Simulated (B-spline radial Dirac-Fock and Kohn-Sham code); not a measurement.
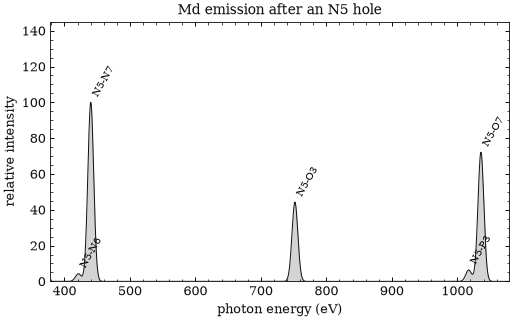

X-ray emission lines that fill an N5 (4d5/2) hole, broadened by a Gaussian of 10 eV full width. Multiplet splitting by the open shell is left out. System: neutral Md, configuration [Rn] 5f13 7s2. The calculation used independent-particle rates on relativistic LDA orbitals of the hole state (multipoles to L = 3), energies from Dirac–Fock ΔSCF (a B-spline radial code). Widths ruled by Coster–Kronig decay come out up to twice the measured ones in this model.

What are the natural width, lifetime and fluorescence yield of the N5 hole?

Width 6.99 eV, lifetime 0.0941 fs, fluorescence yield 9.14 × 10⁻⁴.

How far apart are N5-N7 and N5-O7, and what is their intensity ratio?

596 eV apart, with N5-O7 at 0.69 of the intensity of N5-N7.

What multipole carries the N5-O5 line?

E2; it is forbidden as an electric dipole and holds 0.023 % of the emission.
